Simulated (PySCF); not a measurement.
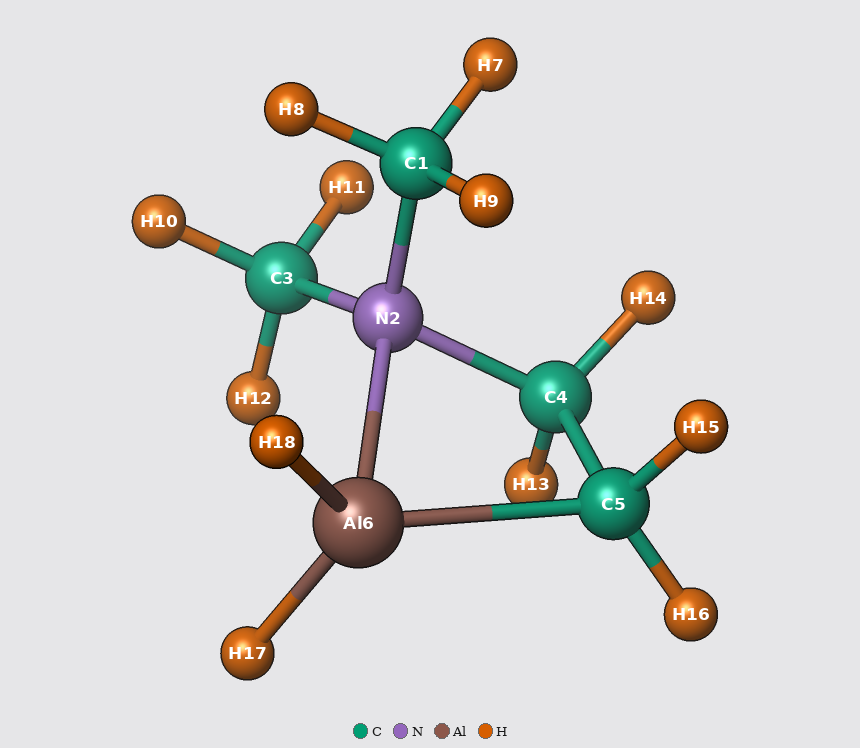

The computed structure is the end point of a GFN2-xTB optimisation. No frequency run is at hand to confirm it as a minimum. Properties computed with B3LYP/pcJ-1 indirect spin-spin coupling, non-relativistic, gas phase (PySCF 2.14.0). Isotopes: 27Al, 13C, 1H, 15N.

Give the spin–spin coupling constants of these pairs, with the number of bonds between them: C1/N2, N2/C4, N2/C3, N2/H9, N2/H18, N2/H7, N2/C5, N2/H13, N2/H10, N2/H8, N2/H12, N2/H16.

| pair | bonds apart | J (Hz) |
| --- | --- | --- |
| C1, N2 | 1 | −5.2 |
| N2, C4 | 1 | −3.9 |
| N2, C3 | 1 | −6.0 |
| N2, H9 | 2 | −1.6 |
| N2, H18 | 2 | −1.4 |
| N2, H7 | 2 | 0.5 |
| N2, C5 | 2 | −6.2 |
| N2, H13 | 2 | −0.8 |
| N2, H10 | 2 | −1.0 |
| N2, H8 | 2 | −1.3 |
| N2, H12 | 2 | −1.4 |
| N2, H16 | 3 | −8.4 |

The geometry is semi-empirical. Around Al such bond lengths and angles can be off by a tenth of an ångström or more and by several degrees, and values that hang on the shape move with them.

Run time: the B3LYP/pcJ-1 indirect spin-spin coupling run behind this (18 atoms in its input) took 2.7 min of wall time on one thread of Arm Neoverse N1, with a peak memory of 1.1 GiB. The host was shared with other jobs, which can slow a run.
